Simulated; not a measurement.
# Scatterers in a linear Se chain, part 5 of 5

Wanted: T(E), conductance and thermopower of the chain with each of a few defects.

DFT LDA, plane waves, PAW; relaxation of a chain's period (the session's first sound run).

So far, transmission at the energy nearest the Fermi level, one spin: step 4 (transmission between the leads, 14 atoms, defect one atom …) 2.97; step 7 (16 atoms, defect HH set into the chain) 0.868; step 10 (linear Se chain, one Se replaced by Si, defect one Se replaced …) 0.718.

## 12. A varied input: output.transmission.temperature = 600.0

This step: DFT LDA, plane waves, PAW; transmission of a junction in a chain; changed: output.transmission.temperature = 600.0.

System of this step: linear Se chain, one atom moved sideways, not relaxed. The cell holds 14 atoms: 14 Se. Cell: a = 7.500 Å, b = 7.500 Å, c = 32.700 Å, α = 90.0°, β = 90.0°, γ = 90.0°. Regions: held atoms, 8 atoms (8 Se); free atoms, 6 atoms (6 Se). Vacuum lies along a and b. The structure's axis is c.

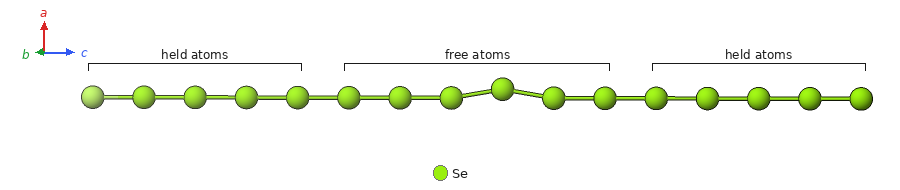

The cell of this step (selenium green). Some periodic images of atoms are drawn too.

The atoms of the transmission run (one atom moved sideways, not relaxed) are kept and the input is varied, to see whether the result depends on it. The ELF is not written this time.

The input, input.yaml:

```yaml
crystal:
  lattice:
    - [7.5, 0.0, 0.0]
    - [0.0, 7.5, 0.0]
    - [0.0, 0.0, 32.7001899415]
  atoms:
    - { symbol: Se, position: [0.5, 0.5, 0.0] }
    - { symbol: Se, position: [0.5, 0.5, 0.071428571] }
    - { symbol: Se, position: [0.5, 0.5, 0.142857143] }
    - { symbol: Se, position: [0.5, 0.5, 0.214285714] }
    - { symbol: Se, position: [0.5, 0.5, 0.285714286] }
    - { symbol: Se, position: [0.5, 0.5, 0.357142857] }
    - { symbol: Se, position: [0.5, 0.5, 0.428571429] }
    - { symbol: Se, position: [0.553333333, 0.5, 0.5] }
    - { symbol: Se, position: [0.5, 0.5, 0.571428571] }
    - { symbol: Se, position: [0.5, 0.5, 0.642857143] }
    - { symbol: Se, position: [0.5, 0.5, 0.714285714] }
    - { symbol: Se, position: [0.5, 0.5, 0.785714286] }
    - { symbol: Se, position: [0.5, 0.5, 0.857142857] }
    - { symbol: Se, position: [0.5, 0.5, 0.928571429] }
kpoints:
  mp_grid: { grid: [1, 1, 4] }
scf:
  occupations: { method: fermi_dirac, width: 0.05 }
hamiltonian:
  xc: lda
output:
  transmission:
    e_range: [-2, 2]
    de: 0.035
    kmesh: [1, 1]
    reduced_basis: true
    leads: [[13, 0]]
    temperature: 600.0
  dos: { projected: true, e_range: [-4, 3] }
  write_potential: true
  write_density: true
  volumetric_format: npy
```

On the command line:

```console
$ dft run input.yaml --threads 4 --pin off --max-ram 8192MiB --backend cpu --events-out ev --progress --plain --runs-dir out
```

Numbers of over 12 decimals in the logs are rounded to 6 here.

Output:

```text
[...]
Crystal: 14 atoms, lattice volume = 1839.386 Å³
Basis set: ecut = 420 eV, 35973 PW (Γ)
Bands: 135, of which v1, the nominal top of the filled ones, is band 112 counted from 1 (111 counted from 0)
Symmetry: 4 space group operations
[...]
k-points: 3 of 4
[...]
SCF iter   1: F=—  HF=-75354.011855 eV  |F-HF|=—  |Δ(HF+E_count)|=         —  Δρ=3.91e-3  dr2=3.53e-1  ethr=1.77e-3  ⟨swp⟩=6.0  Hψ=1563  notcnv=0  defer=7
[...]
SCF iter   7: F=-75353.910612 eV  HF=-75353.910612 eV  |F-HF|=4.72e-8  |Δ(HF+E_count)|=   1.42e-7  Δρ=1.39e-6  dr2=6.09e-8  ethr=4.46e-11  ⟨swp⟩=11.7  Hψ=1407  notcnv=0
SCF 1 converged in 7 iterations: F = -75353.910612 eV  dr2 = 6.09e-8
[...]
transmission: 41 of 246 steps passed
transmission: 82 of 246 steps passed
[...]
transmission: 246 of 246 steps passed
[...]
SCF converged after 7 iterations
Free energy (F): -75353.910612 eV
[...]
Internal energy: -75353.813552 eV  (E = F + TS)
E sigma→0 (E₀):  -75353.862082 eV
Entropy (-TS):   -0.097060 eV (-6.933 meV/atom)
Fermi energy:    -3.070773 eV
[...]
--- Band table (eV) ---
  k-point 0: bands = [... 108 lower, -3.9679, -3.3872, -3.3851, -3.3704, -3.3505, -2.5694, -2.4876, -2.4859, ... 19 higher]
  k-point 1: bands = [... 108 lower, -3.6388, -3.6232, -3.4175, -3.1350, -3.0576, -2.7478, -2.6786, -2.3502, ... 19 higher]
  k-point 2: bands = [... 108 lower, -3.8743, -3.8605, -3.0429, -2.9818, -2.9043, -2.8955, -2.5883, -2.5790, ... 19 higher]
--- Transmission ---
  basis      : 497 plane waves across, 41 finite elements along
  points     : 1, standing for a mesh of 1 x 1
[...]
filled         : 12.1 meV over the level at which it is neutral
    channels       : 3.000000e0 a spin
[...]
junction   : crystal 0 to crystal 0, 0.47 to 30.83 Å
    transmission   : 2.972340e0 a spin
[...]
conductance    : 4.0926e14 S/m² at 600 K (4.0926e14 on every other energy)
[...]
resistance     : 2.3494e-5 Ω µm² beyond half of each lead's own
```

Run time: 43 s. Hardware: 4 threads of Arm Neoverse V1, shared host; peak memory 2.8 GiB; 2.7 min of CPU time.

Numbers from this step:

```yaml
energy_at_zero_smearing: -75353.8621 eV
transmission_at_the_energy_nearest_the_fermi_level_one_spin: 2.972
step_of_the_lead_s_hamiltonian: 3.4 meV
conductance_of_the_junction: 2.971 G₀
```

The transmission, one spin by energy, zero at the Fermi level:

```csv
energy (eV),"transmission, one spin"
-2.000,2.98
-1.790,2.99
-1.615,3.00
-1.405,3.00
-1.195,2.98
-0.985,2.99
-0.810,2.99
-0.600,2.98
-0.390,2.98
-0.215,2.98
-0.005,2.97
0.205,2.96
0.415,2.92
0.590,2.85
0.800,2.70
1.010,0.946
1.185,0.984
1.395,0.988
1.605,0.990
1.815,0.990
```

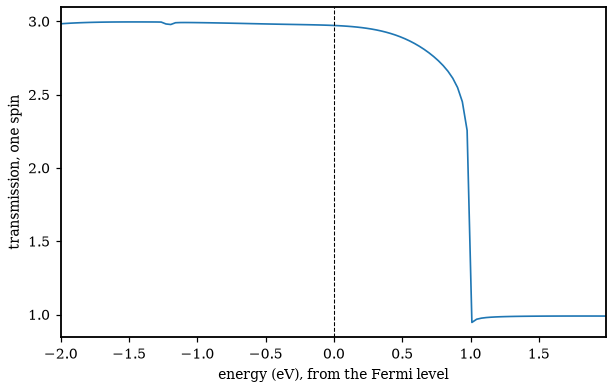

Transmission, one spin, plotted against energy.

Table of open channels of the lead, one spin by energy, zero at the Fermi level:

```csv
energy (eV),"open channels of the lead, one spin"
-2.000,3
-1.790,3
-1.615,3
-1.405,3
-1.195,3
-0.985,3
-0.810,3
-0.600,3
-0.390,3
-0.215,3
-0.005,3
0.205,3
0.415,3
0.590,3
0.800,3
1.010,1
1.185,1
1.395,1
1.605,1
1.815,1
```

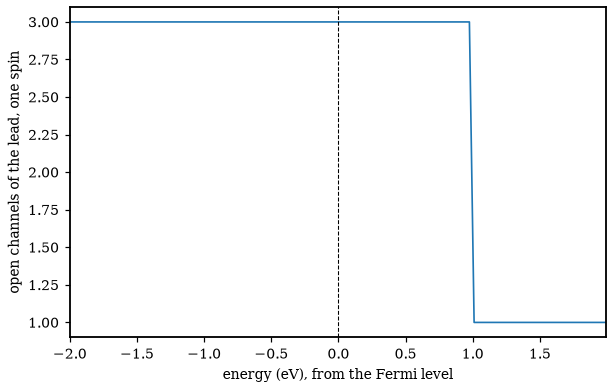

Open channels of the lead, one spin against energy.

It took 43 s against 48 s for the run it varies, and the conductance is 2.97 G₀ against 2.97 G₀.

The transmission at the energy nearest the Fermi level, one spin, channels at the energy nearest the Fermi level, one spin, step of the lead's Hamiltonian and conductance of the junction stay within 0.2 % plus 0.001 of the run it varies.

## 13. Summary of results

| Item | Value |
| --- | --- |
| conductance of the perfect wire | 3.00 G₀ |
| conductance, one atom moved sideways, not relaxed | 2.97 G₀ |
| thermopower, one atom moved sideways, not relaxed | 0.105 μV/K |
| conductance, HH set into the chain | 0.867 G₀ |
| thermopower, HH set into the chain | 0.0171 μV/K |
| conductance, one Se replaced by Si | 0.718 G₀ |
| thermopower, one Se replaced by Si | -1.28 μV/K |

What this shows: The lowest conductance comes with one Se replaced by Si (0.718 G₀) and the highest with one atom moved sideways, not relaxed (2.97 G₀). With one atom moved sideways, not relaxed, 99 % of the conductance of that run's own lead (3.00 G₀) is left, so it scatters little at the Fermi level. With HH set into the chain, 29 % of the conductance of that run's own lead (3.00 G₀) is left. With one Se replaced by Si, 24 % of the conductance of that run's own lead (3.00 G₀) is left, so it blocks most of the current. Transport is coherent and elastic here: the atoms are frozen, so scattering by vibrations plays no part. The free region is short: held atoms still bear up to 0.6 eV/Å after a relaxation, and in that cell it isn't centred on the defect. In 1 run the program finds the step of the lead's Hamiltonian too large, so longer leads may change the transmission. The lead's cell of one atom keeps the chain straight and evenly spaced; a zigzag or dimerised form may lie lower.

[Logs are printed without paths, hosts, clocks, repeated set-up lines and the standing remarks that a program may print on its own settings, such as how far it seeks lower states.]

[Hosts, paths, dates, database ids (printed as entryN), source tags and the programs' standing remarks are cut or masked in the printed files.]
